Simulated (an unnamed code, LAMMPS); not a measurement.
# Hybrid functionals on glassy CaAl2Si6O16 (125 atoms), part 2 of 4

Aim: see how levels and forces of glassy CaAl2Si6O16 (125 atoms) change from semilocal to hybrid functionals, and at what cost.

unnamed code; Kohn-Sham DFT, PBE, PAW (set soft_2), plane waves.

The cell: 10 Al, 5 Ca, 80 O and 30 Si. The quench rate of 10 K/ps far exceeds what a furnace or splat quench reaches. The starting topology of bonds comes from the classical model. The Brillouin zone is sampled at Γ only, in a cell whose shortest periodic width is 12 Å.

So far. Step 3 (Plane-wave single point): The r.m.s. force component of 1.2 eV/Å and the pressure of 7.4 GPa set the scale for the differences below.

## 4. Functional HSE06

HSE06 mixes in a quarter of exact exchange at short range, which counters self-interaction, at a higher cost.

This step: Kohn-Sham DFT, HSE06, PAW (set soft_2), plane waves (unnamed code).

input.yaml

```yaml
crystal:
  lattice:
    - [11.75268, 0.0, 0.0]
    - [0.0, 11.75268, 0.0]
    - [0.0, 0.0, 11.75268]
  atoms:
    [... the 125 atom lines of step 3 ...]
kpoints:
  mp_grid: { grid: [1, 1, 1] }
hamiltonian:
  xc: hse06
scf:
  occupations: { method: fixed }
output:
  forces: true
  stress: true
  populations: true
  dos:
    method: { smearing: { sigma: 0.08 } }
    de: 0.1
    projected: { site_lists: { Al: [Al], Ca: [Ca], O: [O], Si: [Si] } }
  eigenvalues: true
```

Launch:

```sh
$ dft run input.yaml --threads 6 --pin off --max-ram 102400MiB --backend cuda --events-out ev --progress --plain --runs-dir out
```

The log of the run:

```text
Warning: output.stress: scf.convergence.dr2_threshold = 1e-7 eV (the SCF's general default) is looser than the 1.6e-9 eV advised for a printed stress (1e-10 eV for each atom of the cell: 125, of which 16 are counted). What an SCF threshold leaves in a stress goes as its square root, and in the free energy as the threshold itself, and one threshold admits the most on a small cell: [...]
Warning: output.stress: scf.exx.energy_threshold = 1e-6 eV is looser than the 1.6e-7 eV advised for a stress under a hybrid functional (1e-8 eV for each atom of the cell: 125, of which 16 are counted). Every SCF of the exchange loop can meet its threshold on dr2 while the loop round them stops early: [...]
exact exchange: scf.exx.singularity resolves to wigner_seitz, which cuts the screened interaction at the faces of the exchange supercell's Wigner-Seitz cell, so that each pair interacts once, at the shortest of its separations (the periodic images that this leaves out come, [...]
[...]
davidson cushion auto → on  (no smearing: the cushion is to keep the highest requested band from converging to the state above it; pin scf.eigensolver.cushion to override)
[...]
GPU FFT provider: cuFFT
GPU libraries: cuBLAS 13.8.2, cuFFT 12.4.0, cuSOLVER 12.3.4
Crystal: 125 atoms, lattice volume = 1623.345 Å³
Basis set: ecut = 420 eV, 31559 PW (Γ), exchange–correlation on 160×160×160 points (8 copies of the dense FFT grid, shifted against one another)
Bands: 465, of which v1, the nominal top of the filled ones, is band 340 counted from 1 (339 counted from 0)
Symmetry: 1 space group operations
[...]
k-points: 1
[...]
GPU buffer pool allocated for 512000 grid points (all kernels)
[...]
SCF iter   1: F=—  HF=-79066.749482 eV  |F-HF|=—  |Δ(HF+E_count)|=         —  Δρ=2.22e-3  dr2=1.08e-1  ethr=1.77e-3  ⟨swp⟩=10.0  Hψ=3410  notcnv=0  reapply=1
[...]
SCF iter   4: F=-79066.761032 eV  HF=-79066.761126 eV  |F-HF|=9.47e-5  |Δ(HF+E_count)|=   3.34e-3  Δρ=3.05e-4  dr2=1.08e-3  ethr=5.10e-7  ⟨swp⟩=4.0  Hψ=1328  notcnv=0
SCF 1 stopped early in 4 iterations: F = -79066.761032 eV  dr2 = 1.08e-3
[...]
GPU FFT provider: cuFFT
GPU libraries: cuBLAS 13.8.2, cuFFT 12.4.0, cuSOLVER 12.3.4
[...]
GPU buffer pool allocated for 512000 grid points (all kernels)
[...]
Exchange kernel: α = 0.2500, screened, ω = 0.2079 Å⁻¹, Wigner–Seitz truncation, v(0) = 972.4824 eV·Å³, q-mesh 1×1×1, nearest image of the exchange supercell L = 11.75 Å, pair-density grid 60×60×60, without the augmentation charges, whose exchange is taken in its separable form (sized by the pseudopotential files, [...]
Frozen-core exchange: fock
SCF iter   1: F=—  HF=-79083.976631 eV  |F-HF|=—  |Δ(HF+E_count)|=         —  Δρ=6.88e-3  dr2=7.05e-1  ethr=1.58e-6  ⟨swp⟩=10.0  Hψ=3307  notcnv=0  reapply=1
[...]
iter 7 solved again at ethr=1.52e-9 eV; its pass at ethr=6.61e-8 eV (dr2=1.03e-5 eV) is discarded
SCF iter   7: F=-79083.933158 eV  HF=-79083.933165 eV  |F-HF|=6.44e-6  |Δ(HF+E_count)|=   1.30e-4  Δρ=3.13e-5  dr2=1.36e-5  ethr=1.52e-9  ⟨swp⟩=4.0  Hψ=2218  notcnv=0
SCF 2 stopped early in 7 iterations: F = -79083.933158 eV  dr2 = 1.36e-5
  Residual-converged pass: ⟨swp⟩=4.0  Hψ=1245  notcnv=0  max |occ|·‖R‖ = 5.7e-6 eV (tolerance 6.7e-6 eV)  dr2=1.36e-5  dr2_onsite=7.84e-7  max |Δocc| = 0.0e0
[...]
hybrid outer 1: dexx = +2.427e-1 eV, tail = 2.66e-4 eV
GPU FFT provider: cuFFT
GPU libraries: cuBLAS 13.8.2, cuFFT 12.4.0, cuSOLVER 12.3.4
GPU buffer pool allocated for 512000 grid points (all kernels)
[...]
Frozen-core exchange: fock
SCF iter   1: F=—  HF=-79083.929899 eV  |F-HF|=—  |Δ(HF+E_count)|=         —  Δρ=3.13e-5  dr2=9.48e-6  ethr=1.95e-7  ⟨swp⟩=7.0  Hψ=1325  notcnv=0
[...]
SCF iter   5: F=-79083.929902 eV  HF=-79083.929902 eV  |F-HF|=2.21e-9  |Δ(HF+E_count)|=   9.09e-9  Δρ=5.35e-7  dr2=6.24e-9  ethr=5.35e-12 (applied; sched 1.86e-12)  ⟨swp⟩=8.0  Hψ=1167  notcnv=0
SCF 3 converged in 5 iterations: F = -79083.929902 eV  dr2 = 6.24e-9
[...]
hybrid outer 2: dexx = +3.479e-6 eV, tail = 5.80e-8 eV, Δε = 2.70e-3 eV (about 4.13e-5 eV left of the loop's levels), ΔF = 5.51e-3 eV/Å (tail 4.08e-4)
hybrid SCF converged: 2 outer / 12 inner (+4 warm-up), last move |dexx| = 3.48e-6 eV, tail = 5.80e-8 eV
Stability not checked: this state was not tested for a lower state beside it, because the functional holds exact exchange (a hybrid, or Hartree-Fock), whose exchange loop this test does not read (fock_operator; see scf.lower_state_search)
Free energy (F): -79083.929902 eV
Frozen-core exchange: fock
[...]
Internal energy: -79083.929902 eV  (E = F + TS)
E sigma→0 (E₀):  -79083.929902 eV
Fermi energy:    3.259405 eV
[...]
Σ components = -79083.929902   (vs F -79083.929902, Δ=0.00e0)
--- Forces (eV/Å), atoms counted from 1 ---
  atom   1  Al     3.00403708    -1.57811691    -1.09767724
  atom   2  Al    -1.12001822    -1.49055672    -1.60651692
  atom   3  Al    -0.61396593     1.05292851     0.70556872
  atom   4  Al     0.30625797    -0.83181418     0.28211788
[...]
atom 125  Si    -0.64958937     0.58814085     1.14711854
  max |Σ_I F_I| component: 5.40e-4 eV/Å
--- Stress (GPa, compression-positive) ---
        0.842080       0.851487       0.874776
        0.851481       5.198471       0.329470
        0.874777       0.329468       1.609411
  P = ⅓ Tr σ = 2.5500 GPa (25.500 kbar)
--- Band table (eV) ---
[...]
--- Löwdin populations: 125 sites ---
  site symbol       q [e]
     0     Al      1.6042
     1     Al      1.5848
     2     Al      1.7297
[...]
124     Si      2.1956
  spilling = 0.012670 (of n_electrons = 680.000000)
```

The job ended after 47 s (1 × NVIDIA H100 80GB HBM3 with 6 threads of AMD EPYC 7R13 (Zen 3), shared host; peak memory 5 GiB; 3.1 min of CPU time).

That memory is the host's; the program planned up to 5.4 GiB on the GPU.

The program notes that the exchange threshold is loose for the stress and the SCF threshold is loose for the stress.

Forces differ from the reference by 160 meV/Å r.m.s., 13 % of their size; the pressure by -4.8 GPa and the gap by +1.6 eV.

Read from the output:

```
free energy                                      : -79083.9299 eV
free energy per atom                             : -632.6714 eV/atom
SCF cycles                                       : 16
pressure                                         : 2.55 GPa
r.m.s. force component                           : 1.198 eV/Å
longest force                                    : 5.921 eV/Å
Fermi energy                                     : 3.259 eV
gap (highest filled to lowest empty level) : 5.094 eV
spilling of the projection                       : 0.01267
```

Length of the force by element and coordination:

```
element  coordination  atoms  mean length of the force (eV/Å)  spread  least   most
     Al           all     10                             2.32   0.894  0.930   3.68
     Al             4      9                             2.41   0.899  0.930   3.68
     Al             5      1                             1.52       0   1.52   1.52
     Ca           all      5                             1.03   0.310   0.67   1.44
     Ca             6      3                             1.22   0.255  0.862   1.44
     Ca             7      1                            0.815       0  0.815  0.815
     Ca             8      1                             0.67       0   0.67   0.67
      O           all     80                             1.57   0.853  0.384   4.60
      O             2     49                             1.50   0.901  0.406   4.60
      O             3     28                             1.78   0.726  0.503   3.69
      O             4      3                            0.756   0.264  0.384  0.966
     Si           all     30                             2.42    1.13  0.451   5.92
```

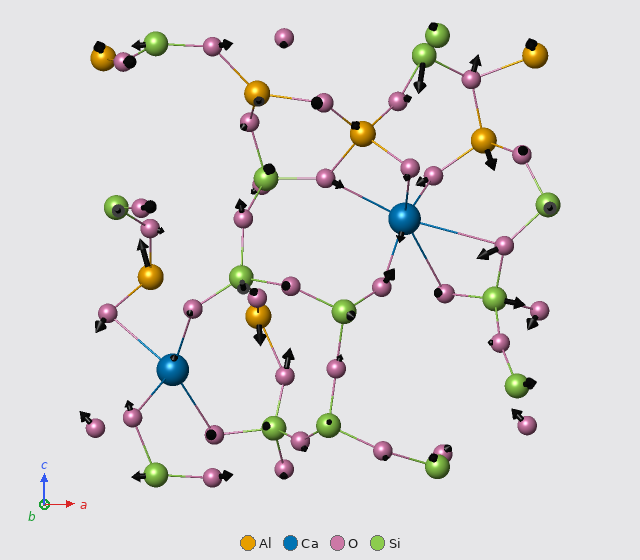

Forces as arrows; the longest in the cell is 5.92 eV/Å. Drawn is a slice 4 Å thick, seen along the normal of the ac plane. Bonds to atoms that aren't drawn are left out.

Löwdin charges by element and coordination (they lack the spilled electrons, 0.069 e an atom on average):

```
element  coordination  atoms  mean charge (e)  spread   least    most
     Al           all     10             1.39  0.0452    1.27    1.44
     Al             4      9             1.39  0.0463    1.27    1.44
     Al             5      1             1.43       0    1.43    1.43
     Ca           all      5             1.82   0.011    1.80    1.84
     Ca             6      3             1.83  0.0027    1.82    1.83
     Ca             7      1             1.84       0    1.84    1.84
     Ca             8      1             1.80       0    1.80    1.80
      O           all     80           -0.867  0.0579   -1.08  -0.791
      O             2     49           -0.853  0.0518   -1.03  -0.794
      O             3     28           -0.888  0.0624   -1.08  -0.791
      O             4      3           -0.899  0.0265  -0.935  -0.873
     Si           all     30             1.83  0.0307    1.76    1.89
```

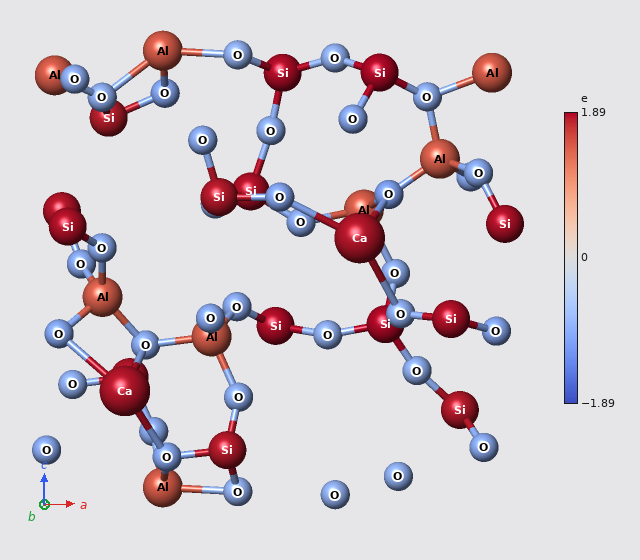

Atoms coloured by Löwdin charge. Drawn is a slice 4 Å thick, seen along the normal of the ac plane. Bonds to atoms that aren't drawn are left out.

Density of states as counts of states in windows of 1 eV (from the Fermi level), total and the larger projections:

| from (eV) | to (eV) | total | O p | Si p |
| --- | --- | --- | --- | --- |
| -10 | -9 | 14.1 | 10.1 | 1.2 |
| -9 | -8 | 27.0 | 20.1 | 3.4 |
| -8 | -7 | 35.8 | 27.8 | 5.1 |
| -7 | -6 | 35.7 | 28.5 | 3.8 |
| -6 | -5 | 57.6 | 48.5 | 4.4 |
| -5 | -4 | 67.6 | 60.4 | 2.9 |
| -4 | -3 | 76.1 | 70.3 | 1.9 |
| -3 | -2 | 72.4 | 68.4 | 1.2 |
| -2 | -1 | 49.0 | 46.9 | 0.6 |
| -1 | 0 | 23.7 | 22.7 | 0.4 |
| 0 | 1 | 0.9 | 0.9 | 0.0 |
| 1 | 4 | 0.0 | 0.0 | 0.0 |
| 4 | 5 | 0.1 | 0.0 | 0.0 |

The curve was stored every 0.100 eV, coarse against its broadening of 0.08 eV, so these counts are rough.

With fixed occupations the program's Fermi level is the highest filled level; weight inside the gap is the broadening of levels at its edges.

Between -26 and -10 eV lie 210 more states.

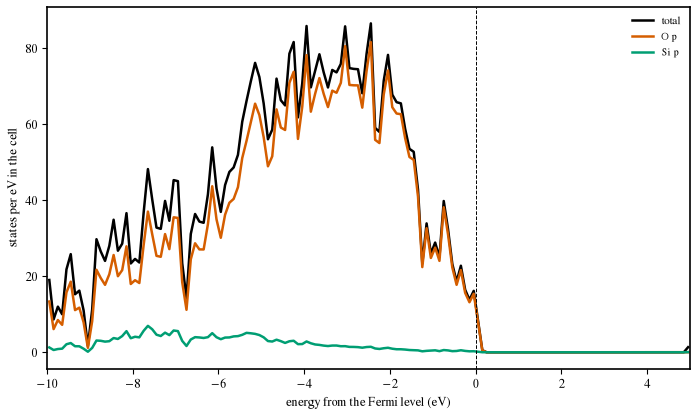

Total and projected density of states, with the broadening of the input.

The levels nearest the highest filled one (over half full), pooled over k-points and spins:

```
level less the highest filled one (eV)  occupation
                                -0.535           2
                                -0.473           2
                                -0.328           2
                                -0.289           2
                                -0.119           2
                                     0           2
                                  5.09           0
                                  5.92           0
                                  6.21           0
                                  6.40           0
                                  6.46           0
                                  6.61           0
```

## 5. Functional r2SCAN (500 eV)

The meta-GGA r2SCAN uses the kinetic energy density as well as the density and its gradient. Besides, the cutoff goes from 420 to 500 eV.

This step: Kohn-Sham DFT, r2SCAN, PAW (set soft_2), plane waves (unnamed code).

Changes to input.yaml since step 4:

```diff
@@ -10,3 +10,3 @@
 hamiltonian:
-  xc: hse06
+  xc: r2scan
 scf:
```

The log of the run:

```text
[...]
GPU FFT provider: cuFFT
GPU libraries: cuBLAS 13.8.2, cuFFT 12.4.0, cuSOLVER 12.3.4
Crystal: 125 atoms, lattice volume = 1623.345 Å³
Basis set: ecut = 500 eV, 41347 PW (Γ), exchange–correlation on 360×360×360 points (64 copies of the dense FFT grid, shifted against one another)
Bands: 465, of which v1, the nominal top of the filled ones, is band 340 counted from 1 (339 counted from 0)
Symmetry: 1 space group operations
[...]
k-points: 1
[...]
GPU buffer pool allocated for 729000 grid points (all kernels)
[...]
SCF iter   1: F=—  HF=-79327.804425 eV  |F-HF|=—  |Δ(HF+E_count)|=         —  Δρ=7.58e-3  dr2=1.01e0  dr2_τ=1.02e1  ethr=1.77e-3  ⟨swp⟩=6.0  Hψ=1830  notcnv=0  defer=121
[...]
SCF iter   9: F=—  HF=-79331.443389 eV  |F-HF|=—  |Δ(HF+E_count)|=   3.20e-9  Δρ=3.03e-6  dr2=1.58e-7  dr2_τ=1.43e-8  ethr=2.73e-10  ⟨swp⟩=2.0  Hψ=633  notcnv=0  defer=123
SCF iter  10: F=-79331.443389 eV  HF=-79331.443389 eV  |F-HF|=9.71e-9  |Δ(HF+E_count)|=   4.31e-8  Δρ=1.28e-6  dr2=2.62e-8  dr2_τ=3.14e-9  ethr=1.47e-11  ⟨swp⟩=21.0  Hψ=3782  notcnv=0
SCF 1 converged in 10 iterations: F = -79331.443389 eV  dr2 = 2.62e-8
[...]
SCF converged after 10 iterations
Free energy (F): -79331.443389 eV
[...]
Internal energy: -79331.443389 eV  (E = F + TS)
E sigma→0 (E₀):  -79331.443389 eV
Fermi energy:    4.050508 eV
[...]
Σ components = -79331.443389   (vs F -79331.443389, Δ=0.00e0)
--- Forces (eV/Å), atoms counted from 1 ---
  atom   1  Al     3.00027538    -1.57092090    -1.05871169
  atom   2  Al    -1.12934609    -1.51267011    -1.68217322
  atom   3  Al    -0.56359623     1.02330608     0.64740412
  atom   4  Al     0.29551148    -0.84939096     0.25714222
[...]
atom 125  Si    -0.62938717     0.62815871     1.10872251
  max |Σ_I F_I| component: 2.56e-4 eV/Å
--- Stress (GPa, compression-positive) ---
        0.828245       0.894440       0.910902
        0.894422       5.170286       0.333942
        0.910915       0.333954       1.565925
  P = ⅓ Tr σ = 2.5215 GPa (25.215 kbar)
--- Band table (eV) ---
[...]
--- Löwdin populations: 125 sites ---
  site symbol       q [e]
     0     Al      1.6091
     1     Al      1.5886
     2     Al      1.7300
[...]
124     Si      2.1890
  spilling = 0.012630 (of n_electrons = 680.000000)
```

The job ended after 5.4 s (1 × NVIDIA H100 80GB HBM3 with 6 threads; peak memory 1.5 GiB; 7.9 s of CPU time).

That memory is the host's; the program planned up to 5.7 GiB on the GPU.

Forces differ from the reference by 125 meV/Å r.m.s., 10 % of their size; the pressure by -4.9 GPa and the gap by +0.57 eV.

## 6. Functional LDA

LDA has no gradient correction and tends to overbind.

This step: Kohn-Sham DFT, LDA, PAW (set soft_2), plane waves (unnamed code).

Changes to input.yaml since step 5:

```diff
@@ -10,3 +10,3 @@
 hamiltonian:
-  xc: r2scan
+  xc: lda
 scf:
```

The log of the run:

```text
[...]
GPU FFT provider: cuFFT
GPU libraries: cuBLAS 13.8.2, cuFFT 12.4.0, cuSOLVER 12.3.4
Crystal: 125 atoms, lattice volume = 1623.345 Å³
Basis set: ecut = 420 eV, 31559 PW (Γ)
Bands: 465, of which v1, the nominal top of the filled ones, is band 340 counted from 1 (339 counted from 0)
Symmetry: 1 space group operations
[...]
k-points: 1
[...]
GPU buffer pool allocated for 512000 grid points (all kernels)
[...]
SCF iter   1: F=—  HF=-76820.145283 eV  |F-HF|=—  |Δ(HF+E_count)|=         —  Δρ=1.39e-2  dr2=2.89e0  ethr=1.77e-3  ⟨swp⟩=6.0  Hψ=1830  notcnv=0  defer=123
[...]
SCF iter   9: F=—  HF=-76819.298197 eV  |F-HF|=—  |Δ(HF+E_count)|=   2.64e-7  Δρ=5.50e-6  dr2=4.52e-7  ethr=3.19e-10  ⟨swp⟩=2.0  Hψ=619  notcnv=0  defer=122
SCF iter  10: F=-76819.298197 eV  HF=-76819.298197 eV  |F-HF|=2.04e-8  |Δ(HF+E_count)|=   4.82e-8  Δρ=1.32e-6  dr2=4.57e-8  ethr=1.47e-11  ⟨swp⟩=19.0  Hψ=3655  notcnv=0
SCF 1 converged in 10 iterations: F = -76819.298197 eV  dr2 = 4.57e-8
[...]
SCF converged after 10 iterations
Free energy (F): -76819.298197 eV
[...]
Internal energy: -76819.298197 eV  (E = F + TS)
E sigma→0 (E₀):  -76819.298197 eV
Fermi energy:    4.049978 eV
[...]
Σ components = -76819.298197   (vs F -76819.298197, Δ=0.00e0)
--- Forces (eV/Å), atoms counted from 1 ---
  atom   1  Al     2.88461180    -1.49678125    -0.99137935
  atom   2  Al    -1.06837036    -1.42483838    -1.61840933
  atom   3  Al    -0.52050910     0.96989121     0.59025572
  atom   4  Al     0.26741550    -0.82574585     0.29034874
[...]
atom 125  Si    -0.59165522     0.59605368     1.05824509
  max |Σ_I F_I| component: 2.36e-4 eV/Å
--- Stress (GPa, compression-positive) ---
       -1.623575       0.743185       0.831197
        0.743185       2.416172       0.289399
        0.831197       0.289399      -1.010002
  P = ⅓ Tr σ = -0.0725 GPa (-0.725 kbar)
--- Band table (eV) ---
[...]
--- Löwdin populations: 125 sites ---
  site symbol       q [e]
     0     Al      1.7115
     1     Al      1.6895
     2     Al      1.8352
[...]
124     Si      2.2976
  spilling = 0.013045 (of n_electrons = 680.000000)
```

The job ended after 3 s (1 × NVIDIA H100 80GB HBM3 with 6 threads; peak memory 1.2 GiB).

That memory is the host's; the program planned up to 4.9 GiB on the GPU.

Forces differ from the reference by 153 meV/Å r.m.s., 13 % of their size; the pressure by -7.5 GPa and the gap by -0.17 eV.

[end of part 2 of 4]

[Logs are printed without paths, hosts, clocks, repeated set-up lines and the standing remarks that a program may print on its own settings, such as how far it seeks lower states.]

[Hosts, paths, dates, database ids (printed as entryN), source tags and the programs' standing remarks are cut or masked in the printed files.]
